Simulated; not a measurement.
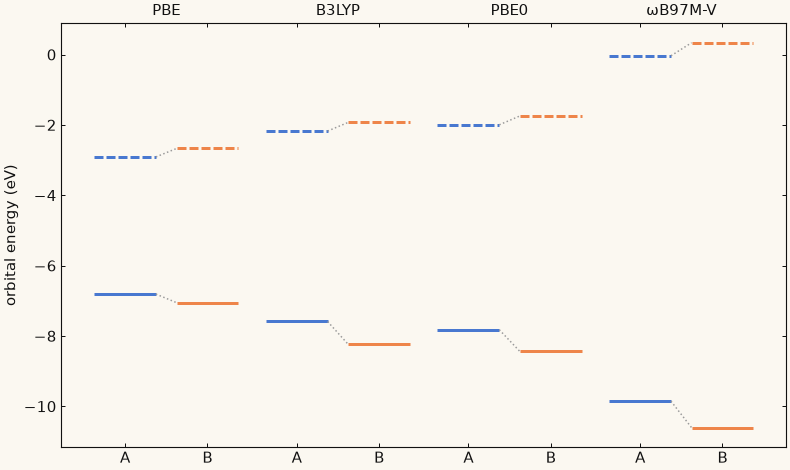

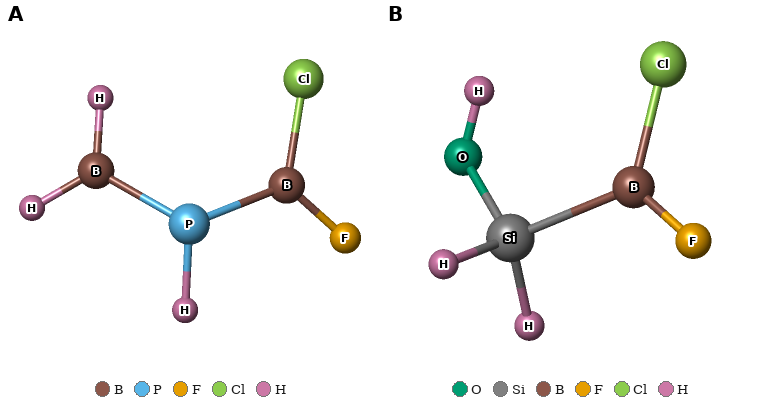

One change: A, B₂PH₃ClF (SMILES BPB(F)Cl), becomes B, BSiH₃OClF (SMILES O[SiH2]B(F)Cl). BPH₃ (bound through P) on B is replaced by SiH₃O (bound through Si). HOMO (solid) and LUMO (dashed) computed in def2-TZVPP at PBE0-D4/def2-TZVP geometries, both minima by their frequencies, gas phase. Empty levels above zero depend strongly on the basis.

### What does the change do to HOMO and LUMO?

PBE: the HOMO falls by 0.24 eV, the LUMO rises by 0.24 eV, and the separation goes from 3.90 to 4.38 eV. B3LYP: the HOMO falls by 0.65 eV, the LUMO rises by 0.25 eV, and the separation goes from 5.41 to 6.31 eV. PBE0: the HOMO falls by 0.62 eV, the LUMO rises by 0.25 eV, and the separation goes from 5.82 to 6.70 eV. ωB97M-V: the HOMO falls by 0.75 eV, the LUMO rises by 0.37 eV, and the separation goes from 9.82 to 10.94 eV.

### Do the functionals agree on the effect?

They agree on the direction for both levels; the HOMO shift lies between −0.75 and −0.24 eV and the LUMO shift between 0.24 and 0.37 eV, while the separations themselves differ by up to 6.6 eV between functionals.

Note: one conformer of each flexible molecule.
